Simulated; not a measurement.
# O2: one change and its effect

System: O2, charge +1, multiplicity 4.
Method of run A: UKS PBE-D4/def2-SVP.

The geometry comes from this level: PBE0-D4/def2-TZVPP. Text and figures count atoms from 1; the logs count them from 0 in places.

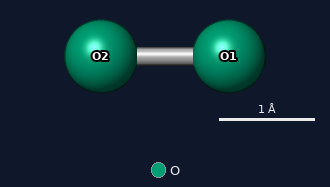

**Figure 1.** The input geometry (ball-and-stick view, seen on its broad side; atoms are numbered from 1 in the order of the input).

The input, run A:
```yaml
crystal:
  periodic: [false, false, false]
  atoms:
    - { symbol: O, position_ang: [0.0, 0.0, -0.06784091] }
    - { symbol: O, position_ang: [0.0, 0.0, 1.27766091] }
magnetization:
  spin_polarized: true
  initial_magnetization: 3
total_charge: 1
basis:
  gaussian: { orbitals: def2-SVP }
hamiltonian:
  xc: pbe
  dispersion: d4
```

Command:
```bash
dft run input.yaml --threads 1 --pin off --max-ram 2560MiB --backend cpu --events-out ev --progress --plain --runs-dir out
```

Hardware: 1 thread of Intel Xeon @ 2.50GHz (Skylake/Cascade Lake), 64 GiB of memory available, shared host.

Output (run A):
```
Engine: dft, x86_64-unknown-linux-gnu
Functional definition: PBE
  parameter kappa = 0.804
  parameter beta = 0.06672455060314922
  exchange = pbe_x(kappa = kappa, mu = beta*pi^2/3)
  correlation = pbe_c(beta = beta)
286 factors; their error is unknown
mean field evaluation 1: about -4065.7961 eV, gradient 1.9e1 eV
mean field evaluation 2: about -4066.5710 eV, gradient 1.3e1 eV
mean field evaluation 4: about -4067.2001 eV, gradient 2.5e-1 eV
mean field evaluation 8: about -4067.1882 eV, gradient 4.3e-3 eV
mean field evaluation 16: about -4067.1882 eV, gradient 5.6e-2 eV
mean field -4067.18818464 eV, -149.4664089465 hartree, gradient 1.3e-6 eV, S^2 3.755112; 1 other end points of the search recorded, 0 dependent functions left out
reference -4067.18819529 eV, -149.4664093376 hartree; 9, 6 occupied and 19, 22 virtual orbitals, 286 factors
Total energy: -4067.19312619 eV, -149.4665905448 hartree
```

For run B the input was changed thus:
```diff
-  xc: pbe
+  xc: pbe0
```

How does run B compare with run A?

The total energies belong to different methods, so their difference says nothing on which is more stable or more accurate. The functional changes from PBE to PBE0.

Output (run B):
```
Engine: dft, x86_64-unknown-linux-gnu
Functional definition: PBE0
  parameter a = 0.25
  parameter kappa = 0.804
  parameter beta = 0.06672455060314922
  exchange = (1 - a)*pbe_x(kappa = kappa, mu = beta*pi^2/3) + a*exact_x
  correlation = pbe_c(beta = beta)
261 factors; integrals over basis functions are off by at most 1.9e-4 eV
mean field evaluation 1: about -4066.1158 eV, gradient 1.4e1 eV
mean field evaluation 2: about -4066.7049 eV, gradient 6.3e0 eV
mean field evaluation 4: about -4066.8540 eV, gradient 1.9e-1 eV
mean field evaluation 8: about -4066.8516 eV, gradient 1.1e-3 eV
mean field -4066.85155759 eV, -149.4540381305 hartree, gradient 4.7e-6 eV, S^2 3.759027; 0 other end points of the search recorded, 0 dependent functions left out
reference -4066.85156554 eV, -149.4540384228 hartree; 9, 6 occupied and 19, 22 virtual orbitals, 261 factors
Total energy: -4066.85554238 eV, -149.4541845689 hartree
```

The two runs side by side:

| quantity | run A | run B |
| --- | --- | --- |
| outcome | converged | converged |
| total energy (hartree) | −149.466591 | −149.454185 |
| ⟨S²⟩ | 3.755 | 3.759 |
| basis functions | 28 | 28 |
| wall time (shared host) | 0.57 s | 0.54 s |
